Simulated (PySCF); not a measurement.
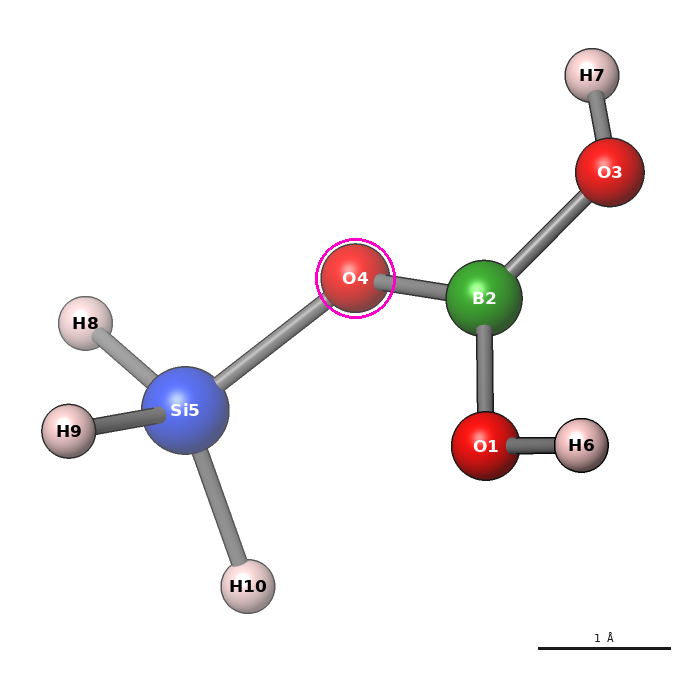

Orthographic view. Depth is shown by fading: the farther an atom, the more it takes the colour of the background. The geometry was computed by an optimisation with PBE0-D3(BJ)/def2-SVP. No frequency run is at hand to confirm it as a minimum.

Q: Which atoms are bonded to the circled atom?

A: The circled atom is O4; it is bonded to B2, Si5.

Q: What is the shortest path along bonds from the circled atom to H6?

A: O4–B2–O1–H6, 3 bonds; through space the two are 3.17 Å apart.

Q: Of Si5 and H9, which is nearer the viewer?

A: H9; the bond to Si5 points away from the viewer, so it looks shorter than its 1.49 Å.

Q: Which two atoms are farthest apart in space?

A: H6 and H8, 5.43 Å.

Timing: the PBE0-D3(BJ)/def2-SVP geometry optimisation behind this (10 atoms in its input) needed 31 s of wall time on one thread of Arm Neoverse V2, with a peak memory of 0.41 GiB. The host was shared with other jobs, which can slow a run.
